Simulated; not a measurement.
**CH₆NNaOSi: density, localisation and related maps**

Input file:

```
crystal:
  periodic: [false, false, false]
  atoms:
    - {symbol: C, position_ang: [1.546487, 0.794182, 1.666367]}
    - {symbol: N, position_ang: [2.136130, 3.435763, 0.443596]}
    - {symbol: Na, position_ang: [-0.032619, 4.203889, -0.258272]}
    - {symbol: O, position_ang: [-0.104929, 2.126081, -0.409387]}
    - {symbol: Si, position_ang: [1.377333, 1.797645, 0.081720]}
    - {symbol: H, position_ang: [1.037262, 1.292158, 2.508404]}
    - {symbol: H, position_ang: [1.072638, -0.192049, 1.538965]}
    - {symbol: H, position_ang: [2.600641, 0.629422, 1.943638]}
    - {symbol: H, position_ang: [2.302120, 1.191514, -0.946220]}
    - {symbol: H, position_ang: [2.959595, 3.621432, -0.129544]}
    - {symbol: H, position_ang: [2.452402, 3.523881, 1.409845]}
basis:
  gaussian: {orbitals: def2-TZVPD}
hamiltonian: {xc: {name: PBE0}}
output: {forces: true, orbitals: {seedname: orbitals}}
```

Command:

```sh
dft run input.yaml --threads 2 --pin off --max-ram 4350MiB --events-out events.jsonl --progress --plain --runs-dir runs
```

Geometry: PBE0-D3(BJ)/def2-SVP.

These are results of an electronic-structure code, isolated molecule in a Gaussian basis; Kohn-Sham density functional theory, functional PBE0, not measurements.

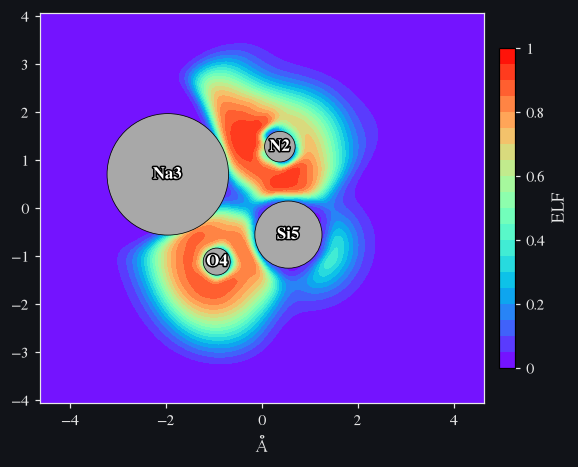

Figure 1. ELF on the plane of atoms N2, Si5 and Na3. Grey discs cover the atomic cores.

Question: Describe what can be read from this map.

Answer: Atoms in the plane: N, Na, O and Si. Si–O (1.60 Å): the ELF peaks at about 0.85 between the atoms: a short, strongly polar bond. Si–N (1.84 Å): the ELF peaks at about 0.95 between the atoms: a shared but strongly polarised pair. Na–O (2.08 Å): the ELF peaks at about 0.85 in the valence shell of O, 0.7 Å from its nucleus, and is about 0.10 at the midpoint (a closed-shell, largely ionic contact). Na–N (2.41 Å): the ELF peaks at about 0.90 in the valence shell of N, 0.7 Å from its nucleus, and is about 0.25 at the midpoint. Na–Si (2.81 Å): the ELF is about 0.20 at the midpoint.

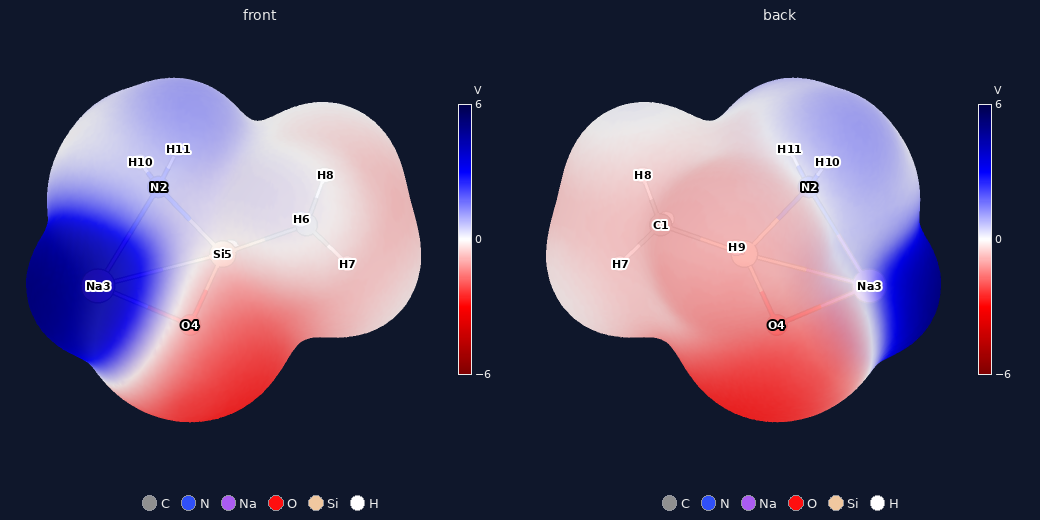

Figure 2. The molecular electrostatic potential painted on the density surface at 0.001 e/bohr³, seen from the front and from behind; red is negative and blue positive.

Question: Describe the electrostatic potential map.

Answer: The most negative region (about −2.6 V) lies over O4, the most positive (about +5.0 V) over Na3. O4 is a likely acceptor of a hydrogen bond.

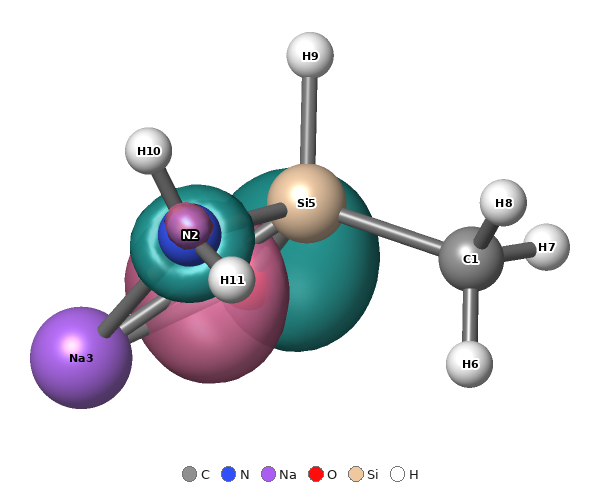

Figure 3. The HOMO−1 at ±0.15 Å⁻³ᐟ² (teal and pink are the two phases), seen from one side.

Question: What is the character of this orbital?

Answer: It lies mainly on O4 (about 75 %) and N2 (about 5 %); largely a lone pair of O4. Its energy is −6.59 eV.

Time and hardware: the run behind this (11 atoms in its input) took 11 s (wall time) on 2 threads of Arm Neoverse V1. The host was shared, and the program was a development build.
